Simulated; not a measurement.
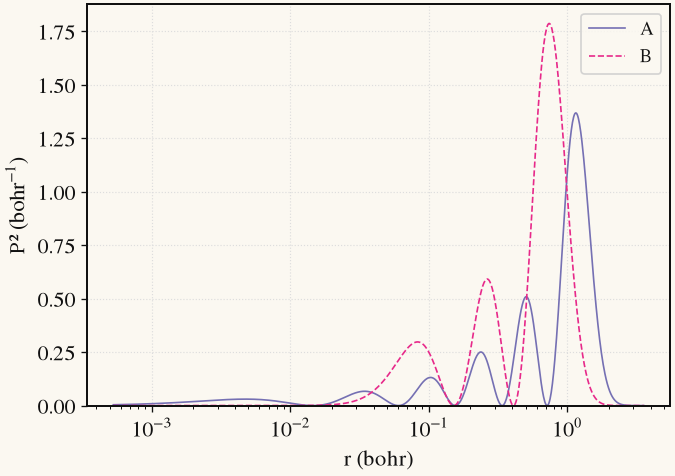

The Am¹⁶⁺ ion in the configuration [Xe] 4f14 5d10 6s1. Theory: Dirac Kohn-Sham, relativistic LDA (MacDonald-Vosko exchange, VWN5 correlation), spin-unpolarised, spherical densities, finite nucleus (computed with the in-house radial solver).

```
Z 95
configuration [Xe] 4f14 5d10 6s1
relativity Dirac
functional lda_x_rel,vwn5
spin unpolarised
j_filling energy
nucleus finite rms 5.9048 fm
c 137.035999084
```

The plot shows the radial probability densities P² (large components) of 5d5/2 and 6s.

Question: Which curve belongs to which orbital?

Answer: A is 6s; B is 5d5/2. 5d5/2: outer maximum at 0.740 bohr, ⟨r⟩ = 0.788 bohr, 2 nodes, eigenvalue −388.3 eV; 6s: outer maximum at 1.15 bohr, ⟨r⟩ = 1.17 bohr, 5 nodes, eigenvalue −299.1 eV.

The run behind this needed 0.17 s (wall time) on one thread (processor not recorded).
